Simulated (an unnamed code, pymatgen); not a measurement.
**Indexing a powder pattern**

Radiation: Ag Kα (mean) X-rays, λ = 0.560885 Å. One phase. It contains Cd, V and P. Its calculated density is 6.13 g/cm³.

Calculated pattern (pymatgen): kinematic powder X-ray diffraction, neutral independent atoms without anomalous dispersion, Lorentz-polarisation factor of an unpolarised beam without monochromator, no thermal factor. Listed are lines of intensity 0.1 or more between 0° and 25°.

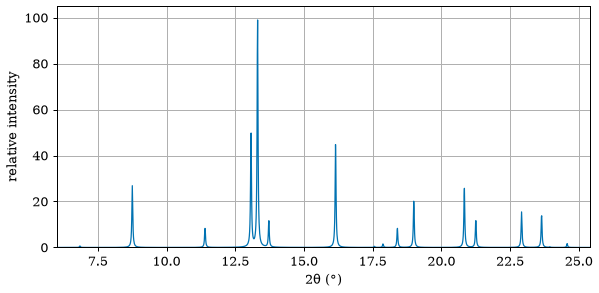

```
2θ (°)      I
 6.849    0.7
 8.755   26.9
11.401    8.9
13.074   50.4
13.312  100.0
13.722   11.5
16.151   45.2
17.561    0.5
17.876    1.5
18.399    8.4
18.997   20.4
20.835   26.2
21.253   12.4
22.918   15.5
23.646   14.6
23.946    0.2
24.576    1.7
```

Q: What are the crystal system, the lattice parameters and the possible space groups?

The lines index on tetragonal axes, where 1/d² = (h² + k²)/a² + l²/c². Least squares over the listed lines gives 1/a² = 0.062729 and 1/c² = 0.011341 Å⁻².

| 2θ (°) | 1/d² obs | hkl | 1/d² calc |
| --- | --- | --- | --- |
| 6.849 | 0.04537 | 002 | 0.04537 |
| 8.755 | 0.07408 | 101 | 0.07407 |
| 11.401 | 0.12545 | 110 | 0.12546 |
| 13.074 | 0.16479 | 103 | 0.16480 |
| 13.312 | 0.17082 | 112 | 0.17082 |
| 13.722 | 0.18145 | 004 | 0.18146 |
| 16.151 | 0.25092 | 200 | 0.25092 |
| 17.561 | 0.29628 | 202 | 0.29628 |
| 17.876 | 0.30692 | 114 | 0.30692 |
| 18.399 | 0.32498 | 211 | 0.32499 |
| 18.997 | 0.34625 | 105 | 0.34626 |
| 20.835 | 0.41572 | 213 | 0.41572 |
| 21.253 | 0.43238 | 204 | 0.43238 |
| 22.918 | 0.50184 | 220 | 0.50183 |
| 23.646 | 0.53376 | 116 | 0.53374 |
| 23.946 | 0.54720 | 222 | 0.54720 |
| 24.576 | 0.57592 | 301 | 0.57590 |

Cell: a = 3.9927 Å, c = 9.3901 Å; volume 149.7 Å³.

All indices obey h+k+l=2n, so the lattice is body-centred (I). The space group sets no further condition on zones or rows. Absences alone leave I4, I-4, I4/m, I422, I4mm, I-4m2, I-42m and I4/mmm; intensities must choose among them.

The cell's mass is ρV/1.6605 = 552 u, which 2 × V2CdP2 (276.24 u each) matches.

The pattern was computed from this structure, V2CdP2, I4/mmm (no. 139):

```
site  atom    x    y       z
  2a    Cd    0    0       0
  4d     V    0  1/2     1/4
  4e     P  1/2  1/2  0.1186
```

The structure is made up (other elements in a known structure type) and was relaxed with DFT (PBEsol) in that symmetry; it need not be stable.

What the underlying runs cost (V2CdP2), all on 4 threads of Arm Neoverse V1, shared host:

| program | run | level | atoms | k-mesh | cutoff | wall time |
| --- | --- | --- | --- | --- | --- | --- |
| pymatgen | X-ray powder pattern | – | – | – | – | 2 s |
| unnamed code | cell relaxation | PBEsol, spin-polarised | 5 | 10×10×10 | 420 eV | 1.9 min |

[Logs are printed without paths, hosts, clocks, repeated set-up lines and the standing remarks that a program may print on its own settings, such as how far it seeks lower states.]

[A formula made up here can match a known compound.]
